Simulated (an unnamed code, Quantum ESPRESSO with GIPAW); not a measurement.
# The ⁷Li spectrum of Li₁₄Al₄Si₅O₂₃ glass and what it is made of

Aluminosilicate glass of composition Li₁₄Al₄Si₅O₂₃, as a cell of 46 atoms that classical molecular dynamics quenched from the melt and PBE relaxed. GIPAW shieldings (PBE, Quantum ESPRESSO) of its 14 Li atoms became shifts by a line fitted to 7 measured values of crystals (zero: Li⁺ in water), with a scatter of 0.6 ppm, and field gradients by the unnamed code gave the quadrupolar shapes. The spectrum is drawn for fast spinning at 14.1 T, each atom's line broadened by 0.8 ppm. The legend counts the atoms of each kind, where the number in square brackets is that of bonded anions.

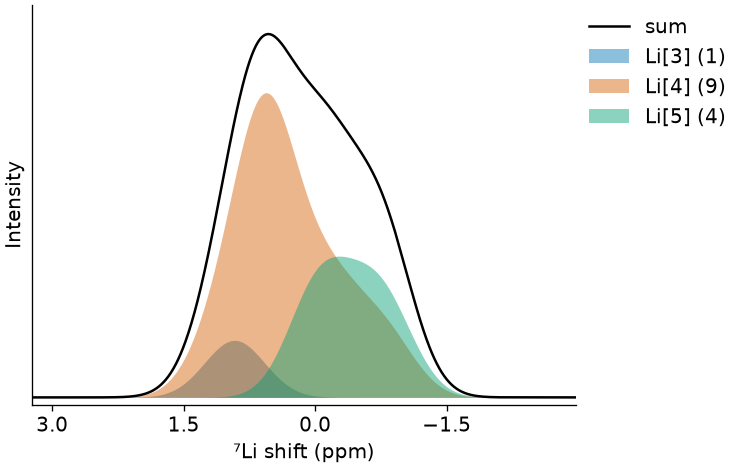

On average the isotropic shift is 1.0 ppm for Li[3] (one atom), 0.4 ppm for Li[4] and −0.3 ppm for Li[5]. Each atom has its own shift. A real glass has so many that they merge into a smooth band; with 14 atoms single humps mean little. The cell is small and was quenched fast, so it shows how the kinds of atom differ, not how many of each a real glass holds.

Unless a measurement is named, the values are calculated.

Wall times in the study that this comes from, which may hold more runs than are used here (PBE, Li14Al4Si5O23, 46 atoms), on shared hosts:

| program | run | k-mesh | cutoff | hardware | wall time |
| --- | --- | --- | --- | --- | --- |
| unnamed code | cell relaxation | 2×2×2 | 420 eV | 4 threads of Arm Neoverse V2 | 1.7 min |
| unnamed code | SCF and fields at the nuclei | 2×2×2 | 420 eV | 4 threads of Arm Neoverse V2 | 16 s |

Each time is that of one step. Some steps read the files of earlier runs, which need not all be listed here.

[This study's Quantum ESPRESSO runs used a patched development version (8.0dev).]
